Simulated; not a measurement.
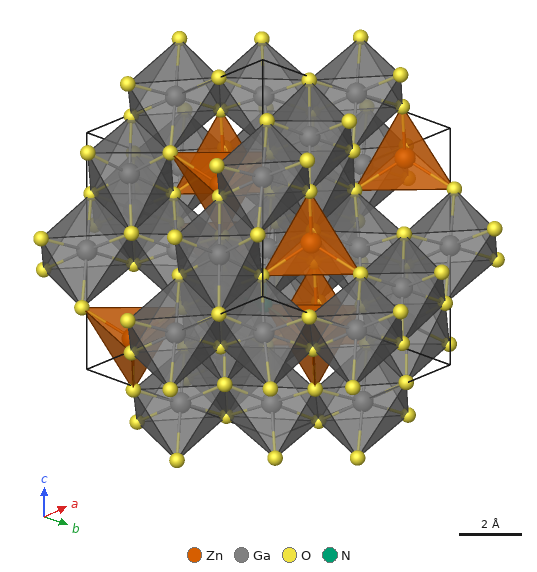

A defect cell of composition Zn₈Ga₁₆O₃₁N (cell charge +1), before the relaxation. The picture is a polyhedral view of the cell of the calculation, seen from a free direction.

The calculation used DFT, PBEsol, PAW, plane waves.

Settings: plane-wave cutoff 420 eV; k-point mesh 1 × 1 × 1; mesh shifted by (0.25, 0.25, 0.25); collinear spin; atoms relaxed in a fixed cell; force threshold 0.03 eV/Å; at most 80 steps.

```
Zn Ga O N
1.0
     8.34002    0.00000    0.00000
     0.00000    8.34002    0.00000
     0.00000    0.00000    8.34002
Zn Ga O N
8 16 31 1
Direct
  0.87511 0.37625 0.37353
  0.37223 0.87667 0.37237
  0.37199 0.37827 0.87343
  0.12583 0.12439 0.12743
  0.87609 0.87604 0.87584
  0.61991 0.62163 0.12286
  0.62228 0.12777 0.62473
  0.12326 0.62436 0.62841
  0.50223 0.00167 0.99898
  0.74291 0.24736 0.99683
  0.75143 0.00169 0.25255
  0.00056 0.49977 0.00251
  0.25059 0.75071 0.99791
  0.00219 0.99796 0.50169
  0.49819 0.49829 0.50050
  0.25037 0.24670 0.50013
  0.24583 0.50277 0.25109
  0.49705 0.24735 0.24867
  0.75140 0.74994 0.49884
  0.24527 0.99616 0.74965
  0.74936 0.50070 0.75045
  0.99676 0.74816 0.25254
  0.99903 0.25172 0.74782
  0.50211 0.74303 0.74897
  0.51309 0.01283 0.24270
  0.73877 0.24071 0.23745
  0.50937 0.23659 0.00750
  0.73846 0.01181 0.00964
  0.01247 0.51070 0.23838
  0.23542 0.73528 0.24210
  0.00921 0.73640 0.01213
  0.23639 0.51411 0.01181
  0.01279 0.01119 0.74145
  0.23648 0.24015 0.73699
  0.01263 0.23872 0.50926
  0.23930 0.01346 0.50509
  0.26322 0.26330 0.25649
  0.49085 0.26066 0.48682
  0.26221 0.48603 0.49073
  0.50955 0.50738 0.73801
  0.73820 0.73619 0.74187
  0.50909 0.73496 0.51040
  0.73777 0.51645 0.50863
  0.75371 0.76184 0.25742
  0.98716 0.98582 0.26027
  0.99033 0.76436 0.48721
  0.76287 0.99249 0.49202
  0.76212 0.26444 0.75918
  0.99008 0.49041 0.76018
  0.98790 0.25979 0.99214
  0.76518 0.48896 0.99110
  0.26162 0.75946 0.76416
  0.48512 0.98976 0.76253
  0.48702 0.76113 0.98686
  0.26472 0.98923 0.98513
  0.49089 0.48785 0.26330
```

Question: Predict the outcome.

Answer: After 6 geometry steps the energy has fallen by 0.504 eV per cell of the calculation. The largest force component goes from 0.97 to 0.017 eV/Å. The largest move is that of N56, 0.12 Å along [0 1 −3]. By element the largest moves are N 0.12 Å, Zn 0.09 Å, Ga 0.08 Å, O 0.08 Å. The cell doesn't change. Near-neighbour distances that change, for instance: Ga15–N56 1.981 → 2.174 Å, Ga18–N56 2.010 → 2.093 Å, Ga24–O53 2.066 → 1.991 Å, Ga17–O30 1.942 → 2.007 Å. Bond angles that change, for instance: Zn6–N56–Ga17 119.2° → 126.1°, O27–Ga18–N56 96.1° → 90.5°, O30–Ga17–N56 96.1° → 90.8°. The run took 7.6 s on 1 × NVIDIA GB200 with 8 threads of Arm Neoverse-V2, peak memory 1.9 GiB.

After the run, drawn alike:

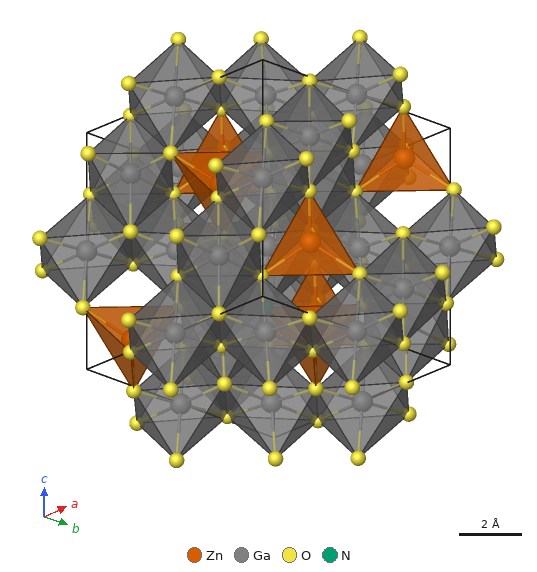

Limits of the set-up: the periodic images lie only 8.3 Å apart, so the values are limited by the cell's size; the cell is charged, on a uniform background, and energies carry no finite-size correction.
